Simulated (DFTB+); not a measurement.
## C7H13N: single-point calculation

- system: C7H13N, SMILES C1CC2CCCN2C1
- method: DFTB2, R-SCC (DFTB+ 25.1)

The geometry comes from this level: GFN2-xTB.

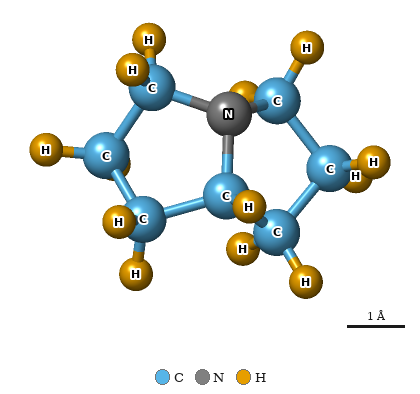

*The structure as given in the input (ball-and-stick view, seen at a tilt).*

Bond lengths as drawn: C–C 1.52 to 1.54 Å, C–H 1.09 to 1.10 Å and C–N 1.45 to 1.47 Å.

## Input file (dftb_in.hsd)
```
Geometry = GenFormat {
  21 C
  C N H
     1  1     -0.313460     -1.762170      0.753900
     2  1      0.429300     -1.630440     -0.573850
     3  1      0.736600     -0.125300     -0.667470
     4  1     -0.260130      0.679070     -1.511800
     5  1     -0.392900      1.980110     -0.726670
     6  1     -0.353340      1.478030      0.712290
     7  2      0.646140      0.418250      0.699210
     8  1      0.386910     -0.693410      1.599240
     9  3     -0.242160     -2.758020      1.186260
    10  3     -1.368230     -1.509810      0.629180
    11  3      1.357320     -2.201930     -0.536140
    12  3     -0.154500     -1.976350     -1.425410
    13  3      1.755670      0.040050     -1.036980
    14  3      0.086180      0.829500     -2.532640
    15  3     -1.223200      0.165680     -1.543570
    16  3      0.465670      2.623660     -0.919290
    17  3     -1.306040      2.527650     -0.953400
    18  3     -1.347690      1.106910      1.006680
    19  3     -0.053960      2.253370      1.422920
    20  3     -0.197200     -0.368210      2.460760
    21  3      1.349040     -1.076630      1.956760
}
Hamiltonian = DFTB {
  SCC = Yes
  SlaterKosterFiles = Type2FileNames {
    Prefix = "slakos/"
    Separator = ""
    Suffix = ".spl"
    LowerCaseTypeName = Yes
  }
  MaxAngularMomentum {
    C = "p"
    N = "p"
    H = "s"
  }
  SCCTolerance = 1e-09
}
Options {
  WriteResultsTag = Yes
}
InputVersion = 25.1
```

Machine: 1 thread of AMD EPYC (Zen 5), 32 GiB of memory available, shared host.

Launch command:
```bash
dftb+ > output.log
```

## Output
```
|  DFTB+ development version (commit: a23bfb2)

Reading input file 'dftb_in.hsd'
Parser version: 14

--------------------------------------------------------------------------------
Reading SK-files:
./slakos/cc.spl
./slakos/cn.spl
./slakos/ch.spl
./slakos/nn.spl
./slakos/nh.spl
./slakos/hh.spl
Done.

Processed input in HSD format written to 'dftb_pin.hsd'

Starting initialization...
--------------------------------------------------------------------------------
OpenMP threads:              1
Chosen random seed:          305191975
Current stacksize:           unlimited
Mode:                        Static calculation
Self consistent charges:     Yes
SCC-tolerance:                 0.100000E-08
Max. scc iterations:                    100
Shell resolved Hubbard:      No
Spin polarisation:           No
Nr. of up electrons:            23.000000
Nr. of down electrons:          23.000000
Periodic boundaries:         No
Electronic solver:           Relatively robust
Mixer:                       Broyden mixer
Mixing parameter:                  0.200000
Nr. of chrg. vec. in memory:            100
Max. SCC-cycles:                        100
Electronic temperature:              0.100000E-07 H      0.272114E-06 eV
Initial charges:             Set automatically (system chrg:   0.000E+00)
Included shells:             C:  s, p
                             N:  s, p
                             H:  s
Extra options:
                             Mulliken analysis

--------------------------------------------------------------------------------

***  Geometry step: 0

 iSCC Total electronic   Diff electronic      SCC error
    1   -0.19715911E+02    0.00000000E+00    0.38202233E+00
    2   -0.19723522E+02   -0.19715911E+02    0.24269713E+00
    3   -0.19728359E+02   -0.76111414E-02    0.37681040E-01
    4   -0.19728454E+02   -0.48364924E-02    0.32050367E-02
    5   -0.19728455E+02   -0.95718834E-04    0.13530666E-02
    6   -0.19728455E+02   -0.52797987E-06    0.16333131E-03
    7   -0.19728455E+02   -0.39035970E-06    0.33907439E-04
    8   -0.19728455E+02   -0.28003946E-08    0.12169577E-04
    9   -0.19728455E+02   -0.86171070E-10    0.75175041E-06
   10   -0.19728455E+02   -0.80575546E-11    0.16392632E-06
   11   -0.19728455E+02   -0.95923269E-13    0.63665321E-07
   12   -0.19728455E+02   -0.71054274E-14    0.63931359E-08
   13   -0.19728455E+02    0.71054274E-14    0.46106097E-09

Total Energy:                      -19.2927361787 H         -524.9821 eV
Extrapolated to 0K:                -19.2927361787 H         -524.9821 eV
Total Mermin free energy:          -19.2927361787 H         -524.9821 eV
Force related energy:              -19.2927361787 H         -524.9821 eV

--------------------------------------------------------------------------------
--------------------------------------------------------------------------------
SCC                                    +       0.01 ( 91.4%)       0.02 (100.0%)
--------------------------------------------------------------------------------
Missing                                +       0.00 (  8.6%)       0.00 (  0.0%)
Total                                  =       0.01 (100.0%)       0.02 (100.0%)
--------------------------------------------------------------------------------
```

## File detailed.out
```
Fermi distribution function

Calculation with static geometry

********************************************************************************
 iSCC Total electronic   Diff electronic      SCC error
   13   -0.19728455E+02    0.71054274E-14    0.46106097E-09
********************************************************************************

 Total charge:    -0.00000000

 Atomic gross charges (e)
 Atom           Charge
    1      -0.11506817
    2      -0.12004405
    3       0.07835785
    4      -0.11891992
    5      -0.10850001
    6       0.01229662
    7      -0.21329860
    8       0.00813983
    9       0.05071207
   10       0.05322506
   11       0.05164565
   12       0.05173294
   13       0.02671320
   14       0.04983665
   15       0.05323200
   16       0.05531069
   17       0.04995136
   18       0.02879178
   19       0.03179647
   20       0.04104179
   21       0.03304679

Nr. of electrons (up):     46.00000000
Atom populations (up)
 Atom       Population
    1       4.11506817
    2       4.12004405
    3       3.92164215
    4       4.11891992
    5       4.10850001
    6       3.98770338
    7       5.21329860
    8       3.99186017
    9       0.94928793
   10       0.94677494
   11       0.94835435
   12       0.94826706
   13       0.97328680
   14       0.95016335
   15       0.94676800
   16       0.94468931
   17       0.95004864
   18       0.97120822
   19       0.96820353
   20       0.95895821
   21       0.96695321

l-shell populations (up)
 Atom Sh.   l       Population
    1   1   0       1.23082999
    1   2   1       2.88423818
    2   1   0       1.23414795
    2   2   1       2.88589610
    3   1   0       1.18967171
    3   2   1       2.73197044
    4   1   0       1.23314810
    4   2   1       2.88577182
    5   1   0       1.22869132
    5   2   1       2.87980869
    6   1   0       1.20405789
    6   2   1       2.78364550
    7   1   0       1.41564075
    7   2   1       3.79765786
    8   1   0       1.20413760
    8   2   1       2.78772257
    9   1   0       0.94928793
   10   1   0       0.94677494
   11   1   0       0.94835435
   12   1   0       0.94826706
   13   1   0       0.97328680
   14   1   0       0.95016335
   15   1   0       0.94676800
   16   1   0       0.94468931
   17   1   0       0.95004864
   18   1   0       0.97120822
   19   1   0       0.96820353
   20   1   0       0.95895821
   21   1   0       0.96695321

Orbital populations (up)
 Atom Sh.   l   m       Population  Label
    1   1   0   0       1.23082999  s
    1   2   1  -1       0.95859754  p_y
    1   2   1   0       0.96005998  p_z
    1   2   1   1       0.96558066  p_x
    2   1   0   0       1.23414795  s
    2   2   1  -1       0.96625391  p_y
    2   2   1   0       0.95253229  p_z
    2   2   1   1       0.96710989  p_x
    3   1   0   0       1.18967171  s
    3   2   1  -1       0.90617082  p_y
    3   2   1   0       0.87999341  p_z
    3   2   1   1       0.94580621  p_x
    4   1   0   0       1.23314810  s
    4   2   1  -1       0.96229806  p_y
    4   2   1   0       0.95386579  p_z
    4   2   1   1       0.96960797  p_x
    5   1   0   0       1.22869132  s
    5   2   1  -1       0.95325956  p_y
    5   2   1   0       0.96268288  p_z
    5   2   1   1       0.96386626  p_x
    6   1   0   0       1.20405789  s
    6   2   1  -1       0.92581353  p_y
    6   2   1   0       0.94487831  p_z
    6   2   1   1       0.91295365  p_x
    7   1   0   0       1.41564075  s
    7   2   1  -1       1.13417690  p_y
    7   2   1   0       1.06966842  p_z
    7   2   1   1       1.59381253  p_x
    8   1   0   0       1.20413760  s
    8   2   1  -1       0.90378440  p_y
    8   2   1   0       0.93141146  p_z
    8   2   1   1       0.95252671  p_x
    9   1   0   0       0.94928793  s
   10   1   0   0       0.94677494  s
   11   1   0   0       0.94835435  s
   12   1   0   0       0.94826706  s
   13   1   0   0       0.97328680  s
   14   1   0   0       0.95016335  s
   15   1   0   0       0.94676800  s
   16   1   0   0       0.94468931  s
   17   1   0   0       0.95004864  s
   18   1   0   0       0.97120822  s
   19   1   0   0       0.96820353  s
   20   1   0   0       0.95895821  s
   21   1   0   0       0.96695321  s

Fermi level:                         0.0307081298 H            0.8356 eV
Band energy:                       -18.6133765881 H         -506.4957 eV
TS:                                  0.0000000000 H            0.0000 eV
Band free energy (E-TS):           -18.6133765881 H         -506.4957 eV
Extrapolated E(0K):                -18.6133765881 H         -506.4957 eV
Input / Output electrons (q):     46.0000000000     46.0000000000

Energy H0:                         -19.7369399561 H         -537.0695 eV
Energy SCC:                          0.0084845481 H            0.2309 eV
Total Electronic energy:           -19.7284554080 H         -536.8386 eV
Repulsive energy:                    0.4357192293 H           11.8565 eV
Total energy:                      -19.2927361787 H         -524.9821 eV
Extrapolated to 0:                 -19.2927361787 H         -524.9821 eV
Total Mermin free energy:          -19.2927361787 H         -524.9821 eV
Force related energy:              -19.2927361787 H         -524.9821 eV

Non-constrained calculation

SCC converged

Dipole moment:   -0.19582819   -0.08382219   -0.07815125 au
Dipole moment:   -0.49774566   -0.21305478   -0.19864068 Debye
```

## File band.out
```
 KPT            1  SPIN            1  KWEIGHT    1.0000000000000000
     1    -20.9213  2.00000
     2    -17.8630  2.00000
     3    -17.3472  2.00000
     4    -15.9928  2.00000
     5    -14.9842  2.00000
     6    -13.1260  2.00000
     7    -12.8662  2.00000
     8    -12.1467  2.00000
     9    -10.9623  2.00000
    10    -10.3489  2.00000
    11    -10.3018  2.00000
    12     -9.6664  2.00000
    13     -9.5134  2.00000
    14     -9.0065  2.00000
    15     -8.5788  2.00000
    16     -8.2819  2.00000
    17     -8.1886  2.00000
    18     -7.9487  2.00000
    19     -7.8786  2.00000
    20     -7.7251  2.00000
    21     -7.4036  2.00000
    22     -7.3385  2.00000
    23     -4.8571  2.00000
    24      6.5283  0.00000
    25      6.7758  0.00000
    26      6.8955  0.00000
    27      8.2555  0.00000
    28      8.4791  0.00000
    29      8.6061  0.00000
    30      9.2054  0.00000
    31      9.6584  0.00000
    32     11.0473  0.00000
    33     11.4990  0.00000
    34     11.9671  0.00000
    35     12.3502  0.00000
    36     12.4607  0.00000
    37     12.7487  0.00000
    38     13.1918  0.00000
    39     13.4542  0.00000
    40     14.2697  0.00000
    41     14.3915  0.00000
    42     15.3582  0.00000
    43     16.1613  0.00000
    44     16.5603  0.00000
    45     16.6945  0.00000
```

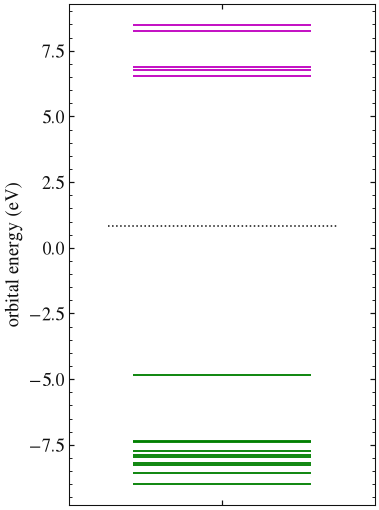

*Orbital energies near the frontier; the dotted line parts filled from empty levels, and levels within 0.02 eV of each other stand side by side.*

Highest filled −4.86 eV, lowest empty 6.53 eV, 11.39 eV apart.

## Summary

- outcome: converged
- Mermin free energy: −19.292736 hartree
- basis functions: 45
- HOMO: −4.86 eV
- LUMO: 6.53 eV
- dipole moment: 0.58 D
- peak memory: 0.073 GiB

## Remarks

Settings noted for this run: scf_conv.

The DFTB+ run behind this (21 atoms in its input) took 0.06 s on one thread of AMD EPYC 9R45 (Zen 5). The machine was shared with other jobs, which can slow a run.
